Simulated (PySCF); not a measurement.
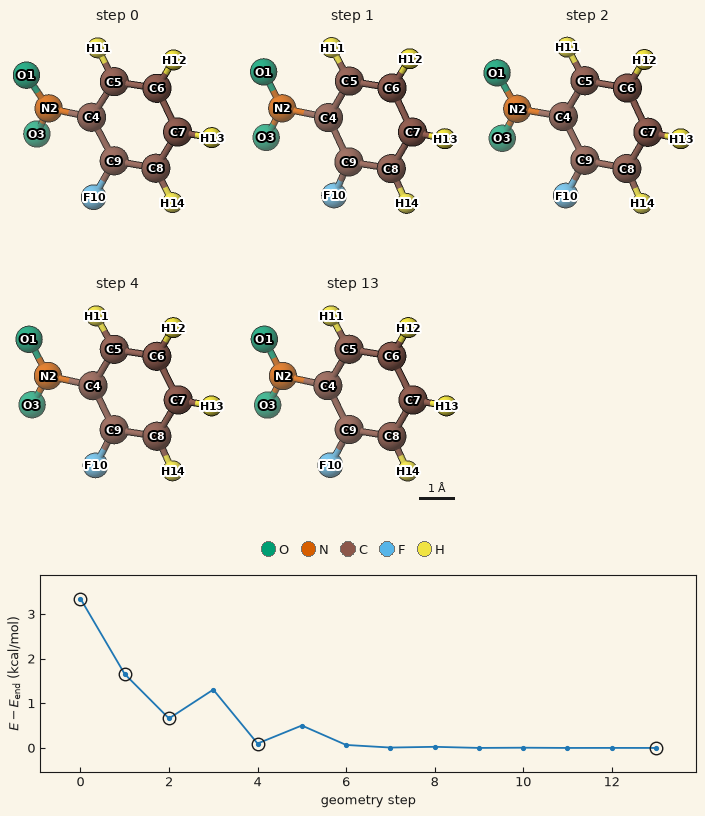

Frames of a relaxation of C$_{6}$H$_{4}$FNO$_{2}$, marked on the history of the run. A ball-and-stick model, seen at a tilt.

The start comes from GFN2-xTB. Its atoms were then displaced at random by about 0.01 Å.

All numbers below come from PBE0-D3(BJ)/def2-SVP geometry optimisation, gas phase in PySCF. 

**What happens along the run?**

O3 moves most after the best rigid fit: 0.19 Å. Largest moves by element: O 0.19 Å, F 0.06 Å, H 0.05 Å, C 0.04 Å, N 0.02 Å. Near-neighbour distances that change, for instance: N2–C4 1.409 → 1.467 Å, C8–C9 1.367 → 1.392 Å, C9–F10 1.341 → 1.316 Å, C7–H13 1.116 → 1.092 Å. Bond angles that change, for instance: C5–C4–C9 116.4° → 120.0°, C4–C9–F10 119.9° → 122.5°, C4–C9–C8 121.9° → 119.5°. After 13 geometry steps the energy has fallen by 3.34 kcal/mol. Cost: 2.7 min on 1 thread of Arm Neoverse V1, with other jobs on the host. From step 0 to 1: O and F atoms move most (0.25 Å), energy −1.69 kcal/mol. From step 1 to 2: F10 moves most (0.15 Å), energy −0.99 kcal/mol. From step 2 to 4: O1 moves most (0.07 Å), energy −0.56 kcal/mol. From step 4 to 13: O3 moves most (0.02 Å), energy −0.10 kcal/mol.

| step | E − E(0), kcal/mol |
| --- | --- |
| 0 | 0.00 |
| 1 | -1.69 |
| 2 | -2.68 |
| 3 | -2.04 |
| 4 | -3.25 |
| 5 | -2.84 |
| 6 | -3.28 |
| 7 | -3.34 |
| 8 | -3.32 |
| 9 | -3.34 |
| 10 | -3.34 |
| 11 | -3.34 |
| 12 | -3.34 |
| 13 | -3.34 |
